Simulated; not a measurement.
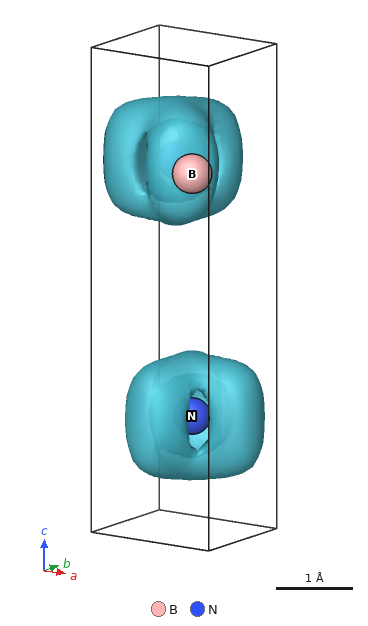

Figure. BN. Isosurface of the electron localisation function at 0.75 (cyan), seen slightly off an axis. Core shells and regions of very low density are left out. Sticks mark near contacts.

Space group P6₃/mmc; a generated structure, not necessarily the stable one.

These are results of DFT LDA, scalar-relativistic, plane waves, PAW, not measurements.

```cif
data_structure
_symmetry_space_group_name_H-M 'P 1'
_symmetry_Int_Tables_number 1
_cell_length_a 2.4890
_cell_length_b 2.4890
_cell_length_c 6.4926
_cell_angle_alpha 90.000
_cell_angle_beta 90.000
_cell_angle_gamma 120.000
_cell_volume 34.83
loop_
_atom_site_label
_atom_site_type_symbol
_atom_site_fract_x
_atom_site_fract_y
_atom_site_fract_z
_atom_site_occupancy
B1 B 0.33333 0.66667 0.25000 1
N1 N 0.66667 0.33333 0.25000 1
N2 N 0.33333 0.66667 0.75000 1
B2 B 0.66667 0.33333 0.75000 1
```

Describe the localisation domains.

Answer. The surface consists of two regions on N in which the atom's valence shell and bonds are merged, counted in one cell of 4 atoms. Any copies at cell faces, edges or corners count once.

Values along the shortest contacts:
B–N (1.44 Å): the ELF peaks at about 0.95 between the atoms: a shared but strongly polarised pair.

Metal or insulator at this level of theory?

Answer. It is gapped, with a Kohn–Sham gap of 4.1 eV on the k-point mesh (the band edges may lie off the mesh, which would make the gap smaller).

Time and hardware: the LDA cell relaxation behind this (4 atoms in its input) took 2.9 s of wall time on 4 threads of Intel Xeon Platinum 8488C (Sapphire Rapids), with a peak memory of 0.38 GiB. Launch command: `dft run input.yaml --threads 4 --pin off --max-ram 8192MiB --backend cpu --events-out ev --progress --plain --runs-dir out`. The host was shared with other jobs. The program was a development build.
